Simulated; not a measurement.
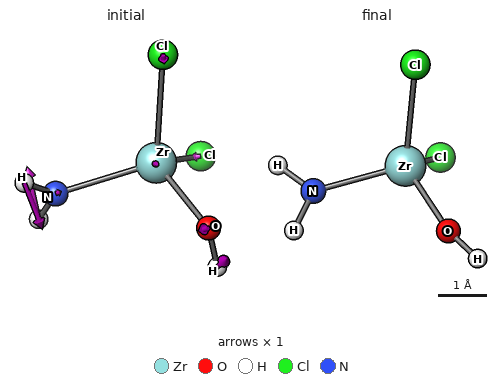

The structure of ZrNH3OCl2 before (left) and after (right) a relaxation, at one scale. The purple arrows give the displacements, at their true length.

Style: ball-and-stick. Shown face on.

The run prepares the start of a later molecular dynamics calculation, from a guessed geometry.

Level of theory: RKS PBE0-D4/def2-SVP.

Input file:
```yaml
crystal:
  periodic: [false, false, false]
  atoms:
    - { symbol: Zr, position_ang: [0.0, 0.0, 0.0] }
    - { symbol: O, position_ang: [0.0, 0.0, 2.07] }
    - { symbol: H, position_ang: [-0.9095, -0.2814, 2.4071] }
    - { symbol: Cl, position_ang: [2.3764, 0.0, -0.8392] }
    - { symbol: "N", position_ang: [-1.0409, 1.8034, -0.7359] }
    - { symbol: H, position_ang: [-2.061, 1.7482, -1.0186] }
    - { symbol: H, position_ang: [-0.5204, 2.7241, -0.8065] }
    - { symbol: Cl, position_ang: [-1.1869, -2.0563, -0.8392] }
basis:
  gaussian: { orbitals: def2-SVP }
hamiltonian:
  xc: pbe0
  dispersion: d4
relax:
  f_tol: 0.02
  max_steps: 40
output:
  orbitals: {}
```

Command:
```bash
dft run input.yaml --threads 4 --pin off --max-ram 5120MiB --backend cpu --events-out ev --progress --plain --runs-dir out
```

**Describe what moved and what it gained.**

H6 moves most after the best rigid fit: 1.21 Å. Largest moves by element: H 1.21 Å, O 0.37 Å, Cl 0.29 Å, N 0.16 Å, Zr 0.15 Å. Near-neighbour distances that change, for instance: Zr1–N5 2.208 → 2.002 Å, Zr1–O2 2.070 → 1.894 Å, Zr1–Cl4 2.520 → 2.370 Å, O2–H3 1.010 → 0.958 Å. Among the angles between lasting bonds that change: Zr1–O2–H3 109.5° → 168.2°, H6–N5–H7 120.0° → 108.7°, Zr1–N5–H7 120.0° → 126.9°. Among other motions, groups turn about Zr1–N5 by about 85°. Over 24 accepted moves (26 points after the start) the energy falls by 1.477 eV. Largest force component: 2.4 eV/Å at the start, 0.018 eV/Å at the end. The line search rejected the trial steps at points 13, 16 of the run, counted from 0. Cost: 75 s on 4 threads of Arm Neoverse V1, with other jobs on the host, peak memory 0.27 GiB.
